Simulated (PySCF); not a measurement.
**C₃H₄F₂O: core binding energies at several levels of theory**

Aim: compute the core binding energies of C₃H₄F₂O (`FC[C@@H]1O[C@@H]1F`) at several levels, and see how far they spread and what each costs.

The runs use PySCF 2.14.0, with density-fitted response routines of our own; the level of theory stands in each step. All values are computed, except where a source is named. Atoms count from 0, in the outputs and in this text.

### Step 1. Starting geometry

10 atoms, charge 0, multiplicity 1; geometry from: PBE0-D3(BJ)/def2-SVP.

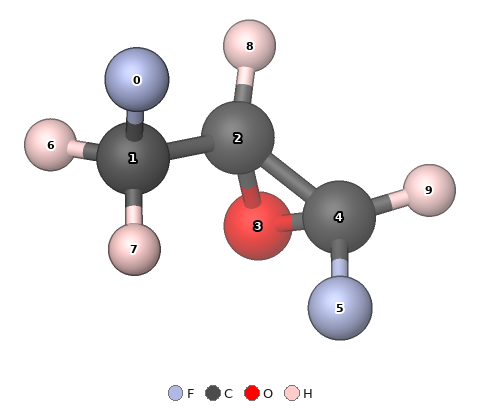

The starting geometry (fluorine light blue, carbon dark grey, oxygen red, hydrogen pink), atoms numbered.

### Step 2. X-ray photoelectron lines: SCAN, X2C

Job settings and geometry (Å):

```
{"job": {"kind": "xps"}, "charge": 0, "multiplicity": 1}
F     -1.686235    -1.096568     0.823093
C     -1.122808     0.108677     0.497950
C      0.370393    -0.049661     0.442544
O      1.089902     1.054017    -0.112174
C      1.070239    -0.114302    -0.834663
F      0.358865    -0.079558    -1.975472
H     -1.391144     0.851068     1.268744
H     -1.506361     0.450482    -0.475810
H      0.824235    -0.504901     1.333731
H      2.024204    -0.636468    -0.981484
```

Method: delta-SCF UKS SCAN, pcX-2 on the ionised atom, pcseg-1 elsewhere, spin-free X2C.

Command:

```bash
$ OMP_NUM_THREADS=1 python probes_run.py task.json out
```

One launch serves the whole session: the jobs run in the order shown.

What it wrote:

```text
ground state, core basis on atom 0 (F), 135 functions
  cycle   1  E = -391.61228201  |g| = 7.65e-01
  cycle   2  E = -391.40493812  |g| = 1.36e+00
  cycle   3  E = -391.70160712  |g| = 1.23e-01
  cycle   4  E = -391.70374302  |g| = 7.59e-02
  cycle   5  E = -391.70473523  |g| = 1.67e-02
  cycle   6  E = -391.70478432  |g| = 6.35e-03
  cycle   7  E = -391.70479214  |g| = 1.59e-03
  cycle   8  E = -391.70479234  |g| = 5.20e-04
  cycle   9  E = -391.70479140  |g| = 1.11e-04
  E(ground) = -391.71012021 Eh
hole in F 1s of atom 0
  cycle   1  E = -365.35031592  |g| = 2.58e+00
  cycle   2  E = -364.27109460  |g| = 2.55e+00
  cycle   3  E = -365.67417305  |g| = 1.12e+00
  cycle   4  E = -366.13735356  |g| = 5.12e-01
  cycle   5  E = -366.21478817  |g| = 2.18e-01
  cycle   6  E = -366.23238546  |g| = 5.29e-02
  cycle   7  E = -366.23336702  |g| = 1.52e-02
  cycle   8  E = -366.23344767  |g| = 4.81e-03
  cycle   9  E = -366.23345606  |g| = 1.29e-03
  cycle  10  E = -366.23345546  |g| = 4.99e-04
  E(ion) = -366.24433058 Eh   <S^2> = 0.7569   hole on atom = 1.000   binding energy = 692.959 eV
ground state, core basis on atom 1 (C), 135 functions
  cycle   1  E = -391.66279616  |g| = 8.60e-02
  cycle   2  E = -391.66150337  |g| = 1.11e-01
  cycle   3  E = -391.66338099  |g| = 2.11e-02
  cycle   4  E = -391.66344813  |g| = 6.00e-03
  cycle   5  E = -391.66345548  |g| = 1.19e-03
  cycle   6  E = -391.66345579  |g| = 3.52e-04
  E(ground) = -391.66627505 Eh
hole in C 1s of atom 1
  cycle   1  E = -380.32701217  |g| = 1.50e+00
  cycle   2  E = -377.47405167  |g| = 2.64e+00
  cycle   3  E = -380.42954577  |g| = 1.05e+00
  cycle   4  E = -380.79617934  |g| = 4.50e-01
  cycle   5  E = -380.86075919  |g| = 1.60e-01
  cycle   6  E = -380.86814372  |g| = 6.86e-02
  cycle   7  E = -380.86962551  |g| = 2.34e-02
  cycle   8  E = -380.86981356  |g| = 7.30e-03
  cycle   9  E = -380.86984069  |g| = 3.25e-03
  cycle  10  E = -380.86984715  |g| = 1.97e-03
  cycle  11  E = -380.86984800  |g| = 7.92e-04
  cycle  12  E = -380.86985023  |g| = 4.51e-04
  E(ion) = -380.87325844 Eh   <S^2> = 0.7721   hole on atom = 1.000   binding energy = 293.693 eV
ground state, core basis on atom 2 (C), 135 functions
  cycle   1  E = -391.66377089  |g| = 5.98e-02
  cycle   2  E = -391.66378131  |g| = 2.11e-02
  cycle   3  E = -391.66379494  |g| = 2.00e-02
  cycle   4  E = -391.66387082  |g| = 3.78e-03
  cycle   5  E = -391.66387600  |g| = 9.69e-04
  cycle   6  E = -391.66387619  |g| = 2.55e-04
  E(ground) = -391.66717023 Eh
hole in C 1s of atom 2
  cycle   1  E = -380.33822477  |g| = 1.51e+00
  cycle   2  E = -379.19002966  |g| = 2.19e+00
  cycle   3  E = -380.78366814  |g| = 5.51e-01
  cycle   4  E = -380.85438760  |g| = 3.35e-01
  cycle   5  E = -380.89263554  |g| = 8.52e-02
  cycle   6  E = -380.89484657  |g| = 4.40e-02
  cycle   7  E = -380.89548046  |g| = 1.15e-02
  cycle   8  E = -380.89553322  |g| = 5.07e-03
  cycle   9  E = -380.89554918  |g| = 1.74e-03
  cycle  10  E = -380.89555340  |g| = 1.11e-03
  cycle  11  E = -380.89555401  |g| = 5.56e-04
  cycle  12  E = -380.89555449  |g| = 2.32e-04
  E(ion) = -380.89781282 Eh   <S^2> = 0.7751   hole on atom = 1.000   binding energy = 293.049 eV
ground state, core basis on atom 3 (O), 135 functions
  cycle   1  E = -391.69033887  |g| = 9.58e-02
  cycle   2  E = -391.68976163  |g| = 6.61e-02
  cycle   3  E = -391.68971777  |g| = 6.86e-02
  cycle   4  E = -391.69052231  |g| = 5.20e-03
  cycle   5  E = -391.69052738  |g| = 8.56e-04
  cycle   6  E = -391.69052948  |g| = 2.97e-04
  E(ground) = -391.69140829 Eh
hole in O 1s of atom 3
  cycle   1  E = -371.04033838  |g| = 2.22e+00
  cycle   2  E = -369.99949778  |g| = 2.54e+00
  cycle   3  E = -371.67148217  |g| = 7.47e-01
  cycle   4  E = -371.78668599  |g| = 4.83e-01
  cycle   5  E = -371.85754632  |g| = 1.09e-01
  cycle   6  E = -371.86142737  |g| = 2.51e-02
  cycle   7  E = -371.86168825  |g| = 8.07e-03
  cycle   8  E = -371.86170751  |g| = 4.50e-03
  cycle   9  E = -371.86171395  |g| = 1.15e-03
  cycle  10  E = -371.86171379  |g| = 3.92e-04
  E(ion) = -371.86352938 Eh   <S^2> = 0.7653   hole on atom = 1.000   binding energy = 539.544 eV
ground state, core basis on atom 4 (C), 135 functions
  cycle   1  E = -391.66658476  |g| = 8.74e-02
  cycle   2  E = -391.66395254  |g| = 1.36e-01
  cycle   3  E = -391.66726124  |g| = 2.54e-02
  cycle   4  E = -391.66737503  |g| = 9.04e-03
  cycle   5  E = -391.66738781  |g| = 1.24e-03
  cycle   6  E = -391.66738785  |g| = 2.57e-04
  E(ground) = -391.66984322 Eh
hole in C 1s of atom 4
  cycle   1  E = -380.27649362  |g| = 1.51e+00
  cycle   2  E = -376.09679692  |g| = 3.04e+00
  cycle   3  E = -380.41699926  |g| = 1.04e+00
  cycle   4  E = -380.75023995  |g| = 4.45e-01
  cycle   5  E = -380.80767192  |g| = 2.06e-01
  cycle   6  E = -380.81886048  |g| = 9.48e-02
  cycle   7  E = -380.82160646  |g| = 3.26e-02
  cycle   8  E = -380.82201058  |g| = 9.34e-03
  cycle   9  E = -380.82203903  |g| = 5.21e-03
  cycle  10  E = -380.82205322  |g| = 1.72e-03
  cycle  11  E = -380.82205533  |g| = 6.02e-04
  cycle  12  E = -380.82205534  |g| = 1.81e-04
  E(ion) = -380.82410279 Eh   <S^2> = 0.7739   hole on atom = 1.000   binding energy = 295.128 eV
ground state, core basis on atom 5 (F), 135 functions
  cycle   1  E = -391.70387712  |g| = 1.19e-01
  cycle   2  E = -391.70327954  |g| = 7.58e-02
  cycle   3  E = -391.70337516  |g| = 7.12e-02
  cycle   4  E = -391.70412509  |g| = 9.13e-03
  cycle   5  E = -391.70414261  |g| = 9.67e-04
  cycle   6  E = -391.70414345  |g| = 3.70e-04
  E(ground) = -391.70898914 Eh
hole in F 1s of atom 5
  cycle   1  E = -365.32949612  |g| = 2.58e+00
  cycle   2  E = -364.93844144  |g| = 2.33e+00
  cycle   3  E = -365.93924606  |g| = 8.36e-01
  cycle   4  E = -366.08445982  |g| = 5.81e-01
  cycle   5  E = -366.20978713  |g| = 9.24e-02
  cycle   6  E = -366.21216159  |g| = 5.39e-02
  cycle   7  E = -366.21351396  |g| = 4.95e-03
  cycle   8  E = -366.21352340  |g| = 2.20e-03
  cycle   9  E = -366.21352433  |g| = 1.05e-03
  cycle  10  E = -366.21352445  |g| = 3.21e-04
  E(ion) = -366.22461492 Eh   <S^2> = 0.7573   hole on atom = 1.000   binding energy = 693.465 eV
```

Wall time 31 s (1 thread of Arm Neoverse V1, shared host); peak memory 0.45 GiB.

The holes in one table. −ε is the ground-state orbital energy:

```
     hole  stands for                                   environment  ΔSCF (eV)  −ε (eV)   ⟨S²⟩
F1s on F0          F0                     fluorine on an sp3 carbon     692.96    666.7  0.757
C1s on C1          C1                           sp3 CH2 bonded to F     293.69    276.1  0.772
C1s on C2          C2                           epoxide ring carbon     293.05    275.8  0.775
O1s on O3          O3                                  ether oxygen     539.54    517.9  0.765
C1s on C4          C4  three-membered-ring carbon bearing a halogen     295.13    277.6  0.774
F1s on F5          F5                     fluorine on an sp3 carbon     693.47    667.3  0.757
```

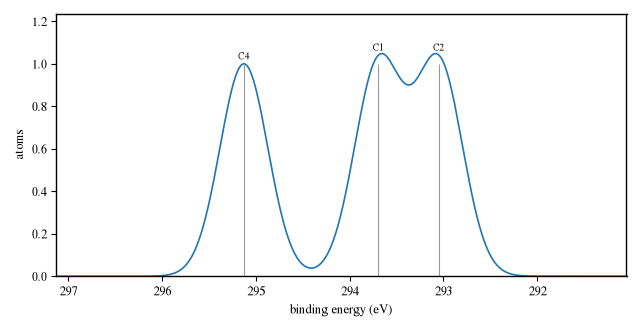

The C1s photoelectron lines, weighted by the number of atoms. Lines are broadened to a width of 0.60 eV (Gaussian).

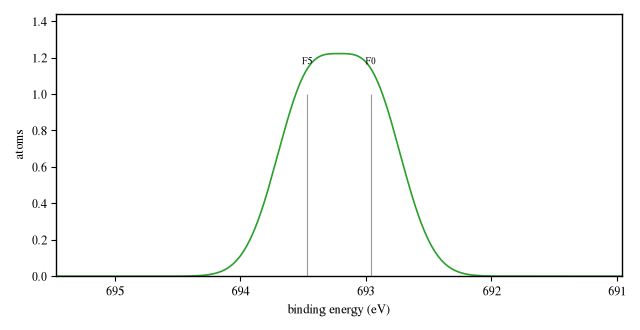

The F1s photoelectron lines, weighted by the number of atoms. Lines are broadened to a width of 0.60 eV (Gaussian).

### Step 3. Core-electron binding energies: B3LYP, X2C

Settings changed since step 2:

```diff
@@ -1,2 +1,2 @@
-{"job": {"kind": "xps"}, "charge": 0, "multiplicity": 1}
+{"job": {"kind": "xps", "xc": "B3LYP"}, "charge": 0, "multiplicity": 1}
 F     -1.686235    -1.096568     0.823093
```

With the program's defaults for keys left out, this is: delta-SCF UKS B3LYP, pcX-2 on the ionised atom, pcseg-1 elsewhere, spin-free X2C.

What it wrote:

```text
ground state, core basis on atom 0 (F), 135 functions
  cycle   1  E = -391.73123226  |g| = 8.02e-01
  cycle   2  E = -391.54511425  |g| = 1.33e+00
  cycle   3  E = -391.83661478  |g| = 9.95e-02
  cycle   4  E = -391.83776110  |g| = 6.52e-02
  cycle   5  E = -391.83848786  |g| = 8.87e-03
  cycle   6  E = -391.83849752  |g| = 4.40e-03
  cycle   7  E = -391.83850385  |g| = 4.75e-04
  E(ground) = -391.83887783 Eh
hole in F 1s of atom 0
  cycle   1  E = -365.49416954  |g| = 2.60e+00
  cycle   2  E = -365.19871355  |g| = 2.27e+00
  cycle   3  E = -366.21945414  |g| = 6.46e-01
  cycle   4  E = -366.28964343  |g| = 4.95e-01
  cycle   5  E = -366.38115772  |g| = 8.91e-02
  cycle   6  E = -366.38388659  |g| = 2.88e-02
  cycle   7  E = -366.38423585  |g| = 3.14e-03
  cycle   8  E = -366.38423858  |g| = 2.06e-03
  cycle   9  E = -366.38424093  |g| = 3.44e-04
  E(ion) = -366.38469383 Eh   <S^2> = 0.7548   hole on atom = 1.000   binding energy = 692.644 eV
ground state, core basis on atom 1 (C), 135 functions
  cycle   1  E = -391.79046247  |g| = 6.66e-02
  cycle   2  E = -391.78981249  |g| = 8.29e-02
  cycle   3  E = -391.79090740  |g| = 1.13e-02
  cycle   4  E = -391.79092574  |g| = 2.37e-03
  cycle   5  E = -391.79092790  |g| = 2.81e-04
  E(ground) = -391.79125653 Eh
hole in C 1s of atom 1
  cycle   1  E = -380.45796200  |g| = 1.51e+00
  cycle   2  E = -379.33473216  |g| = 2.12e+00
  cycle   3  E = -380.89955620  |g| = 4.79e-01
  cycle   4  E = -380.94496293  |g| = 3.66e-01
  cycle   5  E = -380.99243329  |g| = 8.16e-02
  cycle   6  E = -380.99478281  |g| = 2.22e-02
  cycle   7  E = -380.99498041  |g| = 5.86e-03
  cycle   8  E = -380.99499486  |g| = 3.18e-03
  cycle   9  E = -380.99500071  |g| = 9.17e-04
  cycle  10  E = -380.99500299  |g| = 5.95e-04
  cycle  11  E = -380.99500207  |g| = 1.52e-04
  E(ion) = -380.99531743 Eh   <S^2> = 0.7610   hole on atom = 1.000   binding energy = 293.772 eV
ground state, core basis on atom 2 (C), 135 functions
  cycle   1  E = -391.79090975  |g| = 4.73e-02
  cycle   2  E = -391.79084325  |g| = 3.19e-02
  cycle   3  E = -391.79097216  |g| = 1.85e-02
  cycle   4  E = -391.79102790  |g| = 5.35e-03
  cycle   5  E = -391.79103317  |g| = 7.76e-04
  cycle   6  E = -391.79103346  |g| = 1.96e-04
  E(ground) = -391.79115688 Eh
hole in C 1s of atom 2
  cycle   1  E = -380.46875073  |g| = 1.52e+00
  cycle   2  E = -379.60604795  |g| = 2.04e+00
  cycle   3  E = -380.94288222  |g| = 4.52e-01
  cycle   4  E = -380.99094235  |g| = 2.74e-01
  cycle   5  E = -381.01695088  |g| = 5.62e-02
  cycle   6  E = -381.01803051  |g| = 2.27e-02
  cycle   7  E = -381.01820140  |g| = 5.22e-03
  cycle   8  E = -381.01821433  |g| = 1.93e-03
  cycle   9  E = -381.01821792  |g| = 7.24e-04
  cycle  10  E = -381.01821850  |g| = 3.32e-04
  E(ion) = -381.01831438 Eh   <S^2> = 0.7627   hole on atom = 1.000   binding energy = 293.144 eV
ground state, core basis on atom 3 (O), 135 functions
  cycle   1  E = -391.81659683  |g| = 6.98e-02
  cycle   2  E = -391.81625936  |g| = 5.39e-02
  cycle   3  E = -391.81651714  |g| = 3.83e-02
  cycle   4  E = -391.81676505  |g| = 3.83e-03
  cycle   5  E = -391.81676656  |g| = 7.28e-04
  cycle   6  E = -391.81676777  |g| = 1.71e-04
  E(ground) = -391.81703748 Eh
hole in O 1s of atom 3
  cycle   1  E = -371.18018286  |g| = 2.23e+00
  cycle   2  E = -370.51539045  |g| = 2.38e+00
  cycle   3  E = -371.91718761  |g| = 5.02e-01
  cycle   4  E = -371.96472537  |g| = 3.14e-01
  cycle   5  E = -371.99482217  |g| = 6.36e-02
  cycle   6  E = -371.99608212  |g| = 1.29e-02
  cycle   7  E = -371.99615568  |g| = 2.70e-03
  cycle   8  E = -371.99615933  |g| = 1.36e-03
  cycle   9  E = -371.99615977  |g| = 5.38e-04
  cycle  10  E = -371.99616001  |g| = 1.73e-04
  E(ion) = -371.99639689 Eh   <S^2> = 0.7589   hole on atom = 1.000   binding energy = 539.347 eV
ground state, core basis on atom 4 (C), 135 functions
  cycle   1  E = -391.79378273  |g| = 6.54e-02
  cycle   2  E = -391.79286293  |g| = 8.82e-02
  cycle   3  E = -391.79420952  |g| = 1.62e-02
  cycle   4  E = -391.79424515  |g| = 7.69e-03
  cycle   5  E = -391.79425689  |g| = 6.85e-04
  cycle   6  E = -391.79425753  |g| = 2.09e-04
  E(ground) = -391.79418235 Eh
hole in C 1s of atom 4
  cycle   1  E = -380.40523548  |g| = 1.51e+00
  cycle   2  E = -378.84181336  |g| = 2.36e+00
  cycle   3  E = -380.84250992  |g| = 5.14e-01
  cycle   4  E = -380.91292689  |g| = 3.09e-01
  cycle   5  E = -380.94131260  |g| = 1.00e-01
  cycle   6  E = -380.94468646  |g| = 3.38e-02
  cycle   7  E = -380.94507785  |g| = 1.08e-02
  cycle   8  E = -380.94512147  |g| = 3.30e-03
  cycle   9  E = -380.94512948  |g| = 8.99e-04
  cycle  10  E = -380.94513033  |g| = 3.05e-04
  E(ion) = -380.94498785 Eh   <S^2> = 0.7622   hole on atom = 1.000   binding energy = 295.222 eV
ground state, core basis on atom 5 (F), 135 functions
  cycle   1  E = -391.83748836  |g| = 8.49e-02
  cycle   2  E = -391.83719784  |g| = 5.87e-02
  cycle   3  E = -391.83746604  |g| = 3.93e-02
  cycle   4  E = -391.83768079  |g| = 4.26e-03
  cycle   5  E = -391.83768520  |g| = 7.72e-04
  cycle   6  E = -391.83768596  |g| = 1.31e-04
  E(ground) = -391.83772113 Eh
hole in F 1s of atom 5
  cycle   1  E = -365.47238499  |g| = 2.60e+00
  cycle   2  E = -365.32073137  |g| = 2.22e+00
  cycle   3  E = -366.23868328  |g| = 5.93e-01
  cycle   4  E = -366.27254041  |g| = 4.97e-01
  cycle   5  E = -366.36403913  |g| = 5.06e-02
  cycle   6  E = -366.36476468  |g| = 2.73e-02
  cycle   7  E = -366.36510472  |g| = 2.74e-03
  cycle   8  E = -366.36510844  |g| = 1.11e-03
  cycle   9  E = -366.36510914  |g| = 4.11e-04
  E(ion) = -366.36490340 Eh   <S^2> = 0.7549   hole on atom = 1.000   binding energy = 693.151 eV
```

Wall time 33 s (1 thread of Arm Neoverse V1, shared host); peak memory 0.52 GiB.

Binding energies by hole, beside the orbital energy of the ground state; the difference holds orbital relaxation and, for a density functional, its self-interaction error:

```
     hole  stands for                                   environment  ΔSCF (eV)  −ε (eV)   ⟨S²⟩
F1s on F0          F0                     fluorine on an sp3 carbon     692.64    672.2  0.755
C1s on C1          C1                           sp3 CH2 bonded to F     293.77    279.5  0.761
C1s on C2          C2                           epoxide ring carbon     293.14    279.2  0.763
O1s on O3          O3                                  ether oxygen     539.35    522.1  0.759
C1s on C4          C4  three-membered-ring carbon bearing a halogen     295.22    281.0  0.762
F1s on F5          F5                     fluorine on an sp3 carbon     693.15    672.7  0.755
```

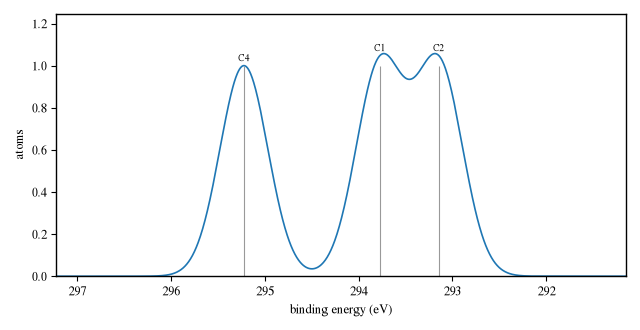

The C1s photoelectron lines, weighted by the number of atoms. Lines are broadened to a width of 0.60 eV (Gaussian).

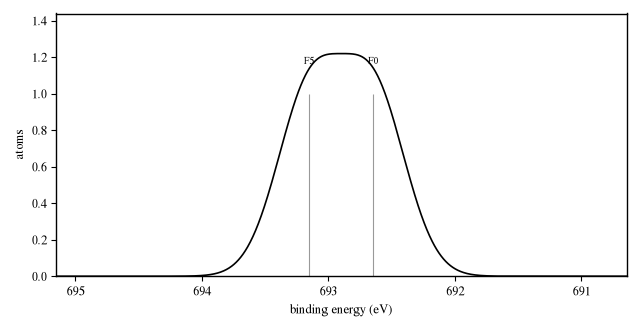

The F1s photoelectron lines, weighted by the number of atoms. Lines are broadened to a width of 0.60 eV (Gaussian).

(Part 1 of 4 ends here.)
